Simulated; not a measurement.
**Run report: Cd$_{17}$Ge$_{15}$As$_{32}$, geometry relaxation (part 1 of 3)**

The run: geometry relaxation of Cd$_{17}$Ge$_{15}$As$_{32}$ (defect cell, 64 atoms in the cell). Method and program: DFT, PBEsol, PAW, plane waves.

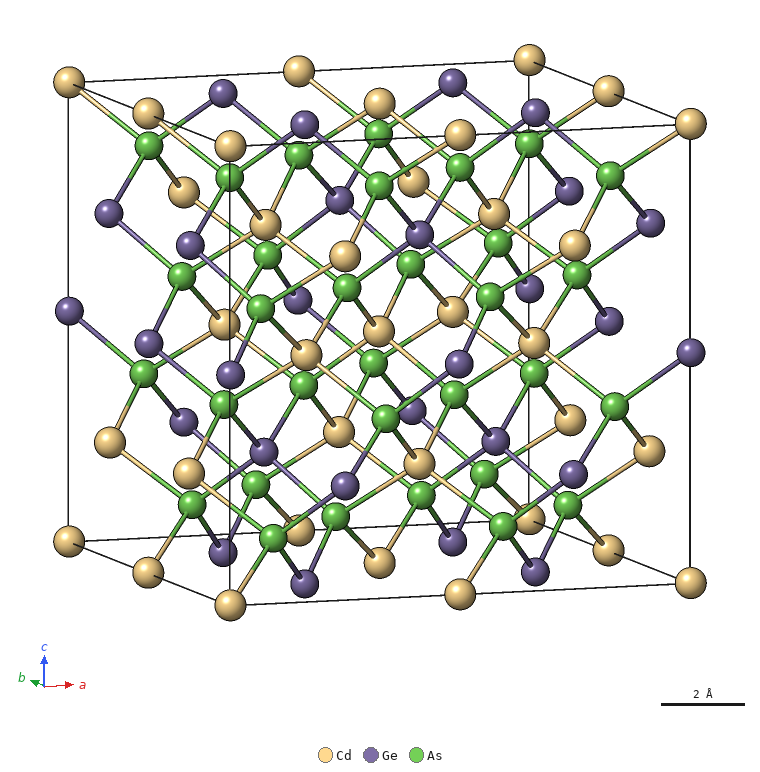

The starting structure (ball-and-stick view of the cell of the calculation, seen slightly off an axis). Near neighbours in the crystal (not all of them lie inside the picture): Cd has 4 As at 2.42 to 2.70 Å; Ge has 4 As at 2.39 to 2.52 Å; As has 2 Cd at 2.57 to 2.70 Å and 2 Ge at 2.39 to 2.52 Å; As has 3 Cd at 2.42 to 2.62 Å and 1 Ge at 2.45 to 2.47 Å.

**Input file**
```yaml
crystal:
  lattice:
    - [11.891832, -0.001682, -0.000374]
    - [-0.001682, 11.891832, -0.000374]
    - [-0.000353, -0.000353, 11.306148]
  atoms:
    - { symbol: Cd, position: [0.001630, 0.999786, 0.000736] }
    - { symbol: Cd, position: [0.998082, 0.499292, 0.002582] }
    - { symbol: Cd, position: [0.501265, 0.001076, 0.000288] }
    - { symbol: Cd, position: [0.501244, 0.500395, 0.999399] }
    - { symbol: Cd, position: [0.999364, 0.250476, 0.253039] }
    - { symbol: Cd, position: [0.001992, 0.747939, 0.251285] }
    - { symbol: Cd, position: [0.499968, 0.250293, 0.249928] }
    - { symbol: Cd, position: [0.500147, 0.749654, 0.249759] }
    - { symbol: Cd, position: [0.499568, 0.500319, 0.503642], spin: 0.4 }
    - { symbol: Cd, position: [0.251719, 0.002258, 0.748490] }
    - { symbol: Cd, position: [0.253277, 0.500411, 0.747488] }
    - { symbol: Cd, position: [0.749694, 0.999782, 0.747807] }
    - { symbol: Cd, position: [0.749317, 0.499219, 0.747301] }
    - { symbol: Cd, position: [0.252860, 0.246088, 0.499151] }
    - { symbol: Cd, position: [0.251640, 0.750317, 0.495515] }
    - { symbol: Cd, position: [0.749183, 0.250080, 0.500882] }
    - { symbol: Cd, position: [0.747154, 0.748909, 0.499476] }
    - { symbol: Ge, position: [0.001360, 0.997873, 0.502718] }
    - { symbol: Ge, position: [0.001115, 0.503855, 0.500597] }
    - { symbol: Ge, position: [0.499222, 0.001595, 0.501700] }
    - { symbol: Ge, position: [0.251377, 0.001335, 0.248339] }
    - { symbol: Ge, position: [0.250102, 0.500985, 0.252685] }
    - { symbol: Ge, position: [0.747055, 0.000231, 0.249457] }
    - { symbol: Ge, position: [0.752162, 0.496747, 0.252211] }
    - { symbol: Ge, position: [0.249962, 0.247934, 0.000902] }
    - { symbol: Ge, position: [0.249258, 0.752487, 0.998834] }
    - { symbol: Ge, position: [0.751121, 0.248310, 0.002519] }
    - { symbol: Ge, position: [0.748341, 0.752459, 0.997682] }
    - { symbol: Ge, position: [0.001772, 0.248993, 0.749769] }
    - { symbol: Ge, position: [0.001496, 0.752954, 0.749452] }
    - { symbol: Ge, position: [0.499893, 0.248617, 0.748899] }
    - { symbol: Ge, position: [0.501789, 0.749707, 0.754150] }
    - { symbol: As, position: [0.138211, 0.123931, 0.122943] }
    - { symbol: As, position: [0.137727, 0.626141, 0.126339] }
    - { symbol: As, position: [0.637538, 0.124081, 0.124499] }
    - { symbol: As, position: [0.634778, 0.623097, 0.122778] }
    - { symbol: As, position: [0.111792, 0.126140, 0.624096] }
    - { symbol: As, position: [0.115421, 0.625641, 0.624503] }
    - { symbol: As, position: [0.609500, 0.124612, 0.625687] }
    - { symbol: As, position: [0.612748, 0.625789, 0.626718], spin: 0.4 }
    - { symbol: As, position: [0.361727, 0.375051, 0.124309] }
    - { symbol: As, position: [0.363479, 0.874895, 0.124318] }
    - { symbol: As, position: [0.865958, 0.374395, 0.124754] }
    - { symbol: As, position: [0.860180, 0.876315, 0.122890] }
    - { symbol: As, position: [0.377303, 0.108074, 0.373724] }
    - { symbol: As, position: [0.376449, 0.614594, 0.376121], spin: 0.4 }
    - { symbol: As, position: [0.875879, 0.112261, 0.375498] }
    - { symbol: As, position: [0.875214, 0.610344, 0.378621] }
    - { symbol: As, position: [0.123967, 0.389599, 0.377884] }
    - { symbol: As, position: [0.125497, 0.890415, 0.375098] }
    - { symbol: As, position: [0.623204, 0.386362, 0.375551], spin: 0.4 }
    - { symbol: As, position: [0.623302, 0.886715, 0.374874] }
    - { symbol: As, position: [0.126256, 0.360217, 0.876024] }
    - { symbol: As, position: [0.126115, 0.860340, 0.876002] }
    - { symbol: As, position: [0.627287, 0.361832, 0.873753] }
    - { symbol: As, position: [0.625766, 0.862611, 0.877208] }
    - { symbol: As, position: [0.385840, 0.373631, 0.621535], spin: 0.4 }
    - { symbol: As, position: [0.388812, 0.874104, 0.622654] }
    - { symbol: As, position: [0.885875, 0.374865, 0.625051] }
    - { symbol: As, position: [0.889206, 0.873335, 0.625049] }
    - { symbol: As, position: [0.374399, 0.140765, 0.876593] }
    - { symbol: As, position: [0.373627, 0.637245, 0.874353] }
    - { symbol: As, position: [0.874928, 0.136965, 0.874969] }
    - { symbol: As, position: [0.874473, 0.638011, 0.874974] }
  symmetry: { detect: false }
kpoints:
  mp_grid: { grid: [1, 1, 1], shift: [0.25, 0.25, 0.25] }
hamiltonian:
  xc: pbesol
magnetization:
  spin_polarized: true
scf:
  occupations: { method: fermi_dirac, width: 0.01 }
relax:
  f_tol: 0.03
  max_steps: 80
  escape_saddle: false
  adjacent_minimum: "off"
output:
  forces: true
  eigenvalues: true
  populations: true
```

Launch command:
```bash
dft run in.yaml --threads 11 --pin off --max-ram 161500MiB --runs-dir r --events-out ev --progress --plain --backend cuda --devices 0, --max-vram 75GiB
```

**Log**
```
Pseudopotentials: kind: paw
Functional definition: PBEsol
  exchange = pbesol_x
  correlation = pbesol_c
Crystal: 64 atoms, lattice volume = 1598.866 Å³
Basis set: ecut = 420 eV, 31265 PW (Γ), exchange–correlation on 160×160×160 points (8 copies of the dense FFT grid, shifted against one another)
Bands: 620, of which v1, the nominal top of the filled ones, is band 515 counted from 1 (514 counted from 0)
Symmetry: 1 space group operations
k-points: 1
Non-local potential: Cd, projectors of the file, l = 0: 3, l = 1: 2, l = 2: 2, l = 3: 1
Non-local potential: Ge, projectors of the file, l = 0: 2, l = 1: 2, l = 2: 3, l = 3: 1
Non-local potential: As, projectors of the file, l = 0: 2, l = 1: 2, l = 2: 3, l = 3: 1
PAW form: soft (Blöchl's): semilocal exchange-correlation on the pseudo side does not see the compensation charge
PAW frozen core: Cd, regenerated for the run's functional, and the local potential with it (the file was generated under x = pbe(κ = 0.804, μ = 0.2195149727645171), c = pbe(β = 0.06672455060314922))
PAW frozen core: Ge, regenerated for the run's functional, and the local potential with it (the file was generated under x = pbe(κ = 0.804, μ = 0.2195149727645171), c = pbe(β = 0.06672455060314922))
PAW frozen core: As, regenerated for the run's functional, and the local potential with it (the file was generated under x = pbe(κ = 0.804, μ = 0.2195149727645171), c = pbe(β = 0.06672455060314922))
PAW one-centre angular grid: Cd, 590 points (default); XC on 64 Gauss nodes
PAW one-centre angular grid: Ge, 590 points (default); XC on 64 Gauss nodes
PAW one-centre angular grid: As, 590 points (default); XC on 64 Gauss nodes
Initial density: superposition of atomic densities (chi_scale 0.1, normalization cell)
Starting moments: Σ|m| = 2 μB on 5 of 64 sites
Initial wavefunctions: pseudopotential atomic-orbital guess
Functional: x = pbesol(κ = 0.804, μ = 0.12345679012345678), c = pbesol(β = 0.046)
iter 1 solved again at ethr=2.60e-3 eV; its pass at ethr=3.10e-3 eV (dr2=2.68e1 eV) is discarded
SCF iter   1: F=—  HF=-356957.652398 eV  |F-HF|=—  |Δ(HF+E_count)|=         —  Δρ=1.91e-2 (↑1.91e-2 ↓1.86e-2)  dr2=2.69e1  dr2_m=9.21e-1  M=0.054 μB ∫|m|=0.272 μB  β_m=0.30  ethr=2.60e-3  ⟨swp⟩=1.0  Hψ=5601  notcnv=0
preconditioner: auto → Resta (q_TF=auto, 2.535 Å⁻¹)  ε∞=4.6  [insulator: Δε(μ)=0.072 eV  Ē_g=10.093 eV  σ=0.010 eV  W_gap=0.95  n_scr=460 (ndim 8)  ℏωp=19.1 eV  f_vac=0.050  D(μ)=5.35/eV (n_scr^D=18)  ε∞_Penn≈4.6]
spin=Collinear: Resta preconditioning applied to the charge; magnetization (m = ρ↑ − ρ↓) channel mixes plain (no charge-response kernel on spin).
SCF iter   2: F=—  HF=-356953.203355 eV  |F-HF|=—  |Δ(HF+E_count)|=    4.45e0  Δρ=1.30e-2 (↑1.30e-2 ↓1.28e-2)  dr2=1.18e1  dr2_m=4.58e-1  M=0.087 μB ∫|m|=0.217 μB  β_m=0.30  ethr=2.60e-3  ⟨swp⟩=2.0  Hψ=1448  notcnv=0
SCF iter   3: F=—  HF=-356950.155331 eV  |F-HF|=—  |Δ(HF+E_count)|=    3.05e0  Δρ=6.40e-3 (↑6.05e-3 ↓6.40e-3)  dr2=1.09e0  dr2_m=2.25e-1  M=0.280 μB ∫|m|=0.314 μB  β_m=0.30  ethr=1.15e-3  ⟨swp⟩=3.0  Hψ=1788  notcnv=0  defer=200
SCF iter   4: F=—  HF=-356949.952424 eV  |F-HF|=—  |Δ(HF+E_count)|=   2.03e-1  Δρ=3.08e-3 (↑2.89e-3 ↓3.08e-3)  dr2=7.88e-2  dr2_m=1.13e-1  M=0.145 μB ∫|m|=0.193 μB  β_m=0.30  ethr=1.05e-4  ⟨swp⟩=4.0  Hψ=2052  notcnv=0  defer=200
SCF iter   5: F=—  HF=-356949.974075 eV  |F-HF|=—  |Δ(HF+E_count)|=   2.17e-2  Δρ=2.14e-3 (↑2.08e-3 ↓2.14e-3)  dr2=3.96e-2  dr2_m=5.66e-2  M=0.136 μB ∫|m|=0.173 μB  β_m=0.30  ethr=7.65e-6  ⟨swp⟩=2.0  Hψ=1348  notcnv=0  defer=200
SCF iter   6: F=—  HF=-356949.992495 eV  |F-HF|=—  |Δ(HF+E_count)|=   1.84e-2  Δρ=1.45e-3 (↑1.45e-3 ↓1.37e-3)  dr2=4.64e-3  dr2_m=2.82e-2  M=0.139 μB ∫|m|=0.166 μB  β_m=0.30  ethr=3.84e-6  ⟨swp⟩=2.5  Hψ=1847  notcnv=0  defer=200
SCF iter   7: F=—  HF=-356949.989102 eV  |F-HF|=—  |Δ(HF+E_count)|=   3.39e-3  Δρ=1.01e-3 (↑1.01e-3 ↓9.85e-4)  dr2=1.35e-3  dr2_m=1.42e-2  M=0.110 μB ∫|m|=0.136 μB  β_m=0.30  ethr=4.50e-7  ⟨swp⟩=2.5  Hψ=1847  notcnv=0  defer=200
Mixer restart at iter 7: flushing history
spin-set hold released at iteration 7 (site moments contracting): the magnetisation degrees of freedom join the quasi-Newton model from the next iteration; the mixer history was flushed
SCF iter   8: F=—  HF=-356949.990509 eV  |F-HF|=—  |Δ(HF+E_count)|=   1.41e-3  Δρ=7.17e-4 (↑7.17e-4 ↓7.01e-4)  dr2=8.00e-4  dr2_m=7.17e-3  M=0.095 μB ∫|m|=0.117 μB  β_m=0.65  ethr=1.31e-7  ⟨swp⟩=1.5  Hψ=1221  notcnv=0  defer=200
SCF iter   9: F=—  HF=-356949.992488 eV  |F-HF|=—  |Δ(HF+E_count)|=   1.98e-3  Δρ=4.95e-5 (↑4.76e-5 ↓4.95e-5)  dr2=5.57e-5  dr2_m=2.65e-5  M=0.041 μB ∫|m|=0.051 μB  β_m=0.82  ethr=7.77e-8  ⟨swp⟩=2.0  Hψ=1834  notcnv=0  defer=200
SCF iter  10: F=—  HF=-356949.992586 eV  |F-HF|=—  |Δ(HF+E_count)|=   9.80e-5  Δρ=2.70e-5 (↑2.70e-5 ↓2.70e-5)  dr2=1.71e-5  dr2_m=8.18e-6  M=0.025 μB ∫|m|=0.032 μB  β_m=0.91  ethr=2.18e-9  ⟨swp⟩=10.0  Hψ=5228  notcnv=0
SCF iter  11: F=—  HF=-356949.992625 eV  |F-HF|=—  |Δ(HF+E_count)|=   3.92e-5  Δρ=1.26e-5 (↑1.15e-5 ↓1.26e-5)  dr2=7.37e-6  dr2_m=1.51e-6  M=0.012 μB ∫|m|=0.015 μB  β_m=0.81  ethr=1.66e-9  ⟨swp⟩=5.0  Hψ=3786  notcnv=0
SCF iter  12: F=-356949.992628 eV  HF=-356949.992628 eV  |F-HF|=1.02e-7  |Δ(HF+E_count)|=   2.98e-6  Δρ=4.07e-6 (↑3.94e-6 ↓4.07e-6)  dr2=4.34e-7  dr2_m=1.90e-7  M=0.004 μB ∫|m|=0.007 μB  ethr=7.15e-10  ⟨swp⟩=4.0  Hψ=3774  notcnv=0
WARN: the starting moments were not kept: the SCF closed with an absolute magnetisation of 6.7e-3 μB, where they sum to 2 μB in size (5 sites). That is at most 0.1 of that sum. Measured as dr2_m measures the in/out step, that magnetisation stands 6.1e-7 eV from none, at or under the dr2_threshold of 2.3e-5 eV: it is no larger than a step whose dr2_m would equal this threshold. The system may hold
SCF 1 converged in 12 iterations: F = -356949.992628 eV  dr2 = 4.34e-7
  greatest PAW one-centre occupation: 1.000 electrons in one spin orbital (limit 2), on the Cd atom at site 8 (counted from 0), in its partial waves of l = 0
relax step   1: F+E_penalty+E_count = -356949.99262811 eV  Δ(F+E_penalty+E_count) = +0.000e0 eV  max|allowed force component| = 1.163e0 eV/Å  Δτ_max = 0.0000 Å  (12 SCF iters, dr2 threshold 2.25e-5 eV, accepted)
Initial density: handed on by an earlier stage of this run
Starting moments: Σ|m| = 2 μB on 5 of 64 sites; this step starts from the density that it was given
Initial wavefunctions: those handed on with the density
iter 1 solved again at ethr=1.96e-5 eV; its pass at ethr=3.10e-3 eV (dr2=2.02e-1 eV) is discarded
SCF iter   1: F=—  HF=-356950.586780 eV  |F-HF|=—  |Δ(HF+E_count)|=         —  Δρ=3.35e-3 (↑3.09e-3 ↓3.35e-3)  dr2=2.05e-1  dr2_m=9.20e-2  M=-0.001 μB ∫|m|=0.078 μB  β_m=0.30  ethr=1.96e-5  ⟨swp⟩=2.0  Hψ=3926  notcnv=0  defer=190
preconditioner: auto → Resta (q_TF=auto, 2.535 Å⁻¹)  ε∞=4.3  [insulator: Δε(μ)=0.140 eV  Ē_g=10.506 eV  σ=0.010 eV  W_gap=1.00  n_scr=460 (ndim 8)  ℏωp=19.1 eV  f_vac=0.111  D(μ)=0.28/eV (n_scr^D=0)  ε∞_Penn≈4.3]
spin=Collinear: Resta preconditioning applied to the charge; magnetization (m = ρ↑ − ρ↓) channel mixes plain (no charge-response kernel on spin).
SCF iter   2: F=—  HF=-356950.599181 eV  |F-HF|=—  |Δ(HF+E_count)|=   1.24e-2  Δρ=2.38e-3 (↑2.21e-3 ↓2.38e-3)  dr2=1.00e-1  dr2_m=4.64e-2  M=-0.001 μB ∫|m|=0.063 μB  β_m=0.65  ethr=1.96e-5  ⟨swp⟩=2.0  Hψ=1352  notcnv=0  defer=190
SCF iter   3: F=—  HF=-356950.619836 eV  |F-HF|=—  |Δ(HF+E_count)|=   2.07e-2  Δρ=2.79e-4 (↑2.79e-4 ↓2.68e-4)  dr2=1.37e-2  dr2_m=1.69e-4  M=-0.000 μB ∫|m|=0.015 μB  β_m=0.61  ethr=9.72e-6  ⟨swp⟩=4.0  Hψ=1705  notcnv=0  defer=190
SCF iter   4: F=—  HF=-356950.620963 eV  |F-HF|=—  |Δ(HF+E_count)|=   1.13e-3  Δρ=1.19e-4 (↑1.19e-4 ↓1.08e-4)  dr2=1.50e-3  dr2_m=2.04e-5  M=-0.000 μB ∫|m|=0.008 μB  β_m=0.67  ethr=1.33e-6  ⟨swp⟩=2.0  Hψ=2134  notcnv=0  defer=190
the starting moments were not kept: the SCF closed with an absolute magnetisation of 2.2e-3 μB, where they sum to 2 μB in size (5 sites). That is at most 0.1 of that sum. Measured as dr2_m measures the in/out step, that magnetisation stands 5.4e-8 eV from none, at or under the dr2_threshold of 8.5e-5 eV: it is no larger than a step whose dr2_m would equal this threshold.
```

Cost: a run of the PBEsol relaxation behind this (64 atoms in its input) took 18 s on one NVIDIA H100 GPU, with 11 threads of AMD EPYC 7R13. The host was shared, and the program was a development build.
